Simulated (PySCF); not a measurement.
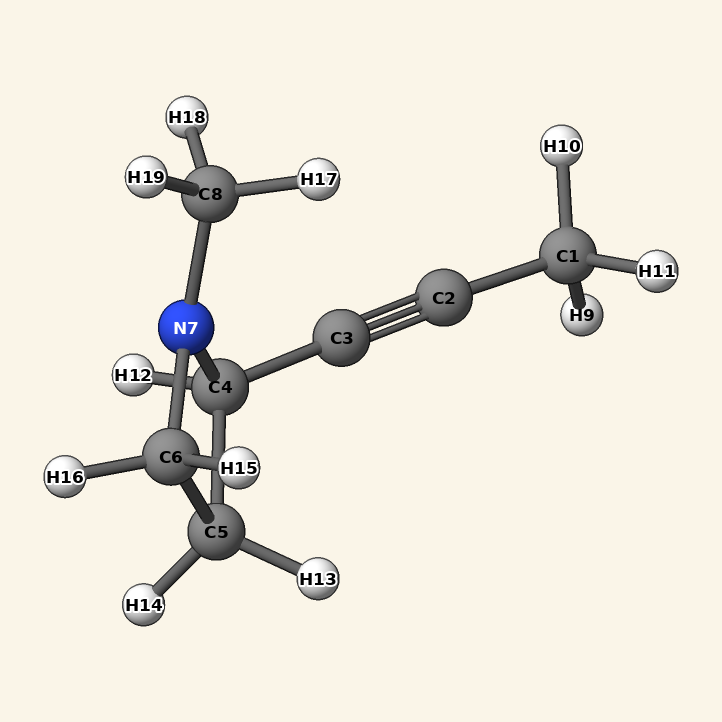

The questions are on Mulliken spin populations. Charge +1, doublet. The geometry was computed by an optimisation with GFN2-xTB. No frequency run is at hand to confirm it as a minimum. Properties computed with UKS B3LYP, pcH-1 on C H N, non-relativistic (PySCF 2.14.0).

Give the Mulliken spin populations atom by atom.

```
atom  value (e)
  C1       0.00
  C2       0.03
  C3       0.04
  C4      −0.05
  C5       0.03
  C6      −0.05
  N7       0.73
  C8      −0.03
  H9       0.00
 H10       0.00
 H11       0.00
 H12       0.08
 H13       0.00
 H14       0.00
 H15       0.06
 H16       0.05
 H17       0.08
 H18       0.02
 H19       0.02
```

Mulliken values depend strongly on the basis set.

Run time: the PySCF run behind this (19 atoms in its input) took 1.7 min (wall time) on one thread of Arm Neoverse V1, with a peak memory of 0.97 GiB. The host was shared, so the time is rough.
